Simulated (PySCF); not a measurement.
**NMR shielding calculation of C$_{4}$H$_{9}$Ga**

System: C$_{4}$H$_{9}$Ga, SMILES C1C[CH2][GaH][CH2]1.
Method: GIAO PBE0/pcSseg-1 NMR shielding, non-relativistic, gas phase (PySCF 2.14.0).

The geometry comes from this level: GFN2-xTB, MD frame at 250 fs, 200 K. It belongs to a series of runs on one base structure; here: MD frame at 250 fs, 200 K. Figures and captions count atoms from 1; the log counts them from 0 in places.

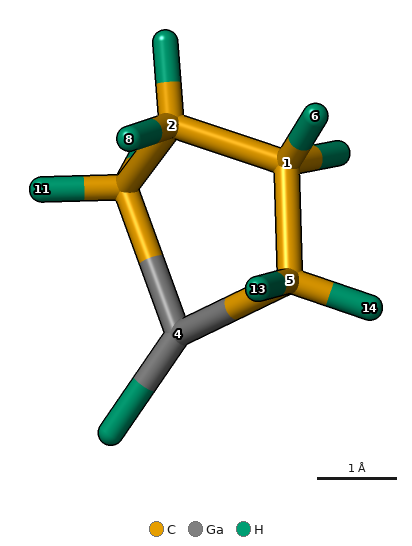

*The input geometry (stick view, seen at a tilt; atoms are numbered from 1 in the order of the input). Sticks mark near contacts.*

Input
```
{"job": {"kind": "nmr", "xc": "PBE0", "basis": "pcSseg-1", "pop": false}, "charge": 0, "multiplicity": 1}
C      0.177200    -1.237600     0.354600
C     -1.179900    -0.582200    -0.076900
C     -1.165400     0.906400     0.280800
Ga     0.757200     1.349900    -0.318100
C      1.376100    -0.582800    -0.346300
H      0.104100    -2.282600     0.084800
H      0.357100    -1.137200     1.432600
H     -1.230200    -0.774900    -1.197500
H     -2.031800    -1.086300     0.293200
H     -1.499100     1.033400     1.269700
H     -1.811800     1.448000    -0.350200
H      1.076400     2.767800    -0.877400
H      1.364000    -0.908500    -1.403600
H      2.292500    -0.924200     0.096400
```

The first line tells a small driver script what to run in PySCF; the rest is the geometry in Å.

Run on 1 CPU thread, shared host.

Launched with:
```bash
OMP_NUM_THREADS=1 python <driver script> task.json out
```

The program's output
```
coarse grid: 50384 points
cycle   1  E = -2081.8658567269  dE = -1.689e-01  |g| = 1.046e+00  |ddm| = 3.373e+00
cycle   2  E = -2081.7540250478  dE =  1.118e-01  |g| = 1.295e+00  |ddm| = 1.424e+00
cycle   3  E = -2081.9891287688  dE = -2.351e-01  |g| = 8.582e-02  |ddm| = 9.388e-01
cycle   4  E = -2081.9906600465  dE = -1.531e-03  |g| = 3.618e-02  |ddm| = 1.047e-01
cycle   5  E = -2081.9909429913  dE = -2.829e-04  |g| = 5.512e-03  |ddm| = 3.281e-02
cycle   6  E = -2081.9909487911  dE = -5.800e-06  |g| = 6.705e-04  |ddm| = 5.392e-03
final grid: 106472 points
cycle   7  E = -2081.9909721695  dE = -5.001e-08  |g| = 6.637e-04  |ddm| = 2.075e-03
cycle   8  E = -2081.9909720820  dE =  8.758e-08  |g| = 8.999e-04  |ddm| = 1.369e-03
cycle   9  E = -2081.9909722759  dE = -1.940e-07  |g| = 4.818e-05  |ddm| = 8.246e-04
cycle  10  E = -2081.9909722766  dE = -6.630e-10  |g| = 1.211e-05  |ddm| = 6.334e-05
```

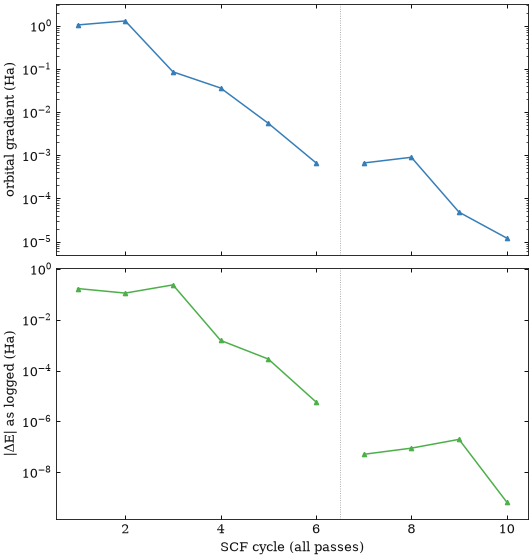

*Convergence of the self-consistent field: orbital gradient and size of the energy change against the SCF cycle. The dotted line marks the change from a coarse to the final integration grid.*

The first 6 cycles use a coarse grid, the final grid takes over at cycle 7, and the field converges after 10 cycles in all.

```
converged SCF energy = -2081.9909722766

GIAO shielding tensors (ppm)
atom      isotropic    diamagn.    paramagn.     s11        s22        s33       span
  0 C      150.642     247.418     -96.776    129.959    150.887    171.080     41.121
  1 C      152.778     248.729     -95.951    140.218    148.066    170.049     29.831
  2 C      170.254     250.515     -80.261    149.681    166.388    194.694     45.013
  3 Ga    1024.324    2636.439   -1612.116    846.072    941.041   1285.858    439.785
  4 C      164.724     252.179     -87.455    154.101    160.158    179.914     25.814
  5 H       29.376      30.751      -1.375     23.636     28.137     36.354     12.718
  6 H       30.346      31.058      -0.712     25.123     28.568     37.348     12.225
  7 H       30.205      30.945      -0.740     25.714     27.978     36.922     11.208
  8 H       29.921      31.493      -1.572     24.455     28.443     36.864     12.410
  9 H       31.890      31.450       0.440     26.549     29.201     39.921     13.372
 10 H       31.890      31.436       0.454     26.975     29.676     39.018     12.043
 11 H       24.153      27.124      -2.971     18.456     20.142     33.862     15.405
 12 H       31.228      30.271       0.957     25.924     28.450     39.311     13.388
 13 H       30.428      30.240       0.189     25.281     28.274     37.730     12.449
```

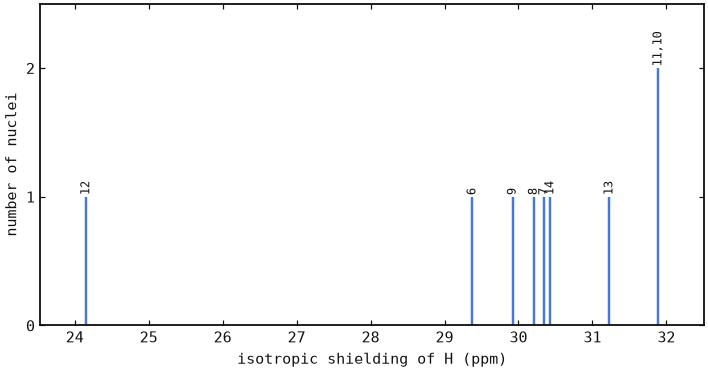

*Isotropic shieldings of the hydrogen nuclei in this fixed geometry, labelled by atom number; shielding grows to the right, so chemical shift grows to the left.*

The least shielded is H12 (24.2 ppm), the most shielded H10 (31.9 ppm).

Summary

- outcome: converged
- total energy: −2081.990972 hartree
- HOMO: −6.85 eV
- LUMO: −1.27 eV
- dipole moment: 0.48 D
- isotropic shielding, C: 150.6 to 170.3 ppm
- isotropic shielding, Ga: 1024.3 ppm
- isotropic shielding, H: 24.2 to 31.9 ppm
- wall time: 38 s
- peak memory: 0.72 GiB

Notes

Spin–orbit coupling is left out, which matters for the heavy atoms.

Hardware: one thread of Intel Xeon at 2.5 GHz. The machine was shared with other jobs.
